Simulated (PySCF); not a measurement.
```xyz
14

N     1.7097    2.3466    1.3672
C     1.7892    1.3273    0.8496
Si    1.8900   -0.3392   -0.0099
O     0.5401   -1.1976    0.1866
C    -0.7999   -0.9826   -0.0502
C    -1.4964    0.2228    0.5013
C    -1.2793    0.0878   -0.9795
H     2.1785    0.0016   -1.4058
H     2.8488   -1.1815    0.6819
H    -1.3279   -1.9306   -0.0414
H    -0.8965    0.9455    1.0327
H    -2.4937    0.1013    0.8941
H    -0.5372    0.7243   -1.4358
H    -2.1263   -0.1262   -1.6128
```

Geometry: GFN2-xTB.

Level of theory: PBE0/pcSseg-1, SCF density, gas phase, non-relativistic in PySCF 2.14.0.

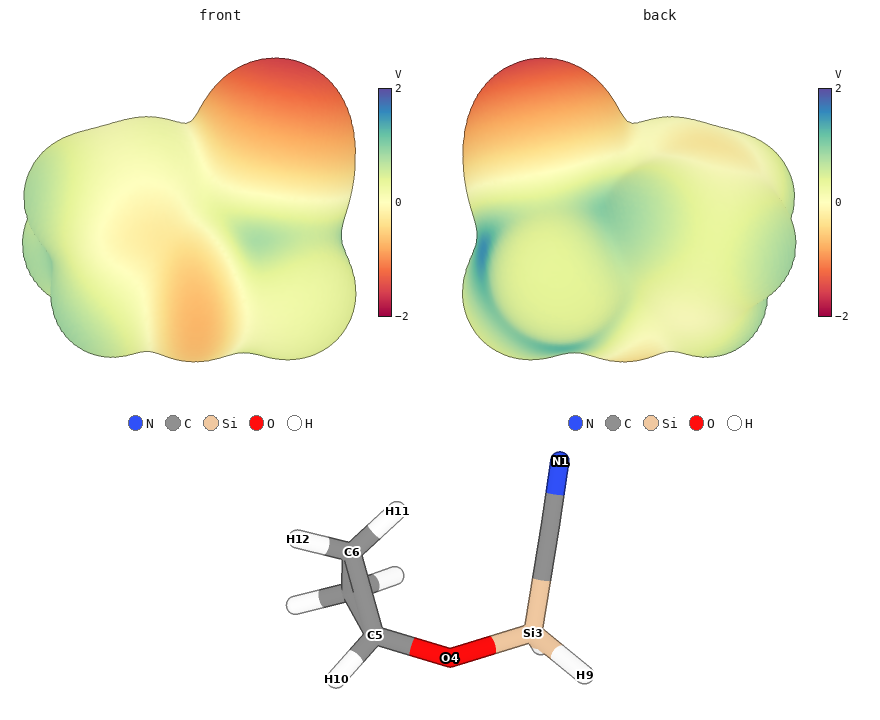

C4H7NOSi (SMILES N#C[SiH2]OC1CC1). The molecular electrostatic potential painted on the density surface at 0.001 e/bohr³, seen from the front and from behind; the colour scale runs from red (negative) to blue (positive). The bare structure is drawn below in the same view.

> Where is the surface potential most negative and most positive?

The most negative region (about −1.5 V) lies over N1, the most positive (about +1.4 V) over Si3. N1 is a likely acceptor of a hydrogen bond.

> What dipole moment does the calculation give?

Its dipole moment is 3.19 D.

Timing: the PBE0/pcSseg-1 NMR shielding run behind this (14 atoms in its input) took 27 s (wall time) on one thread of Arm Neoverse V1, with a peak memory of 0.73 GiB. The host was shared, so the time is rough.
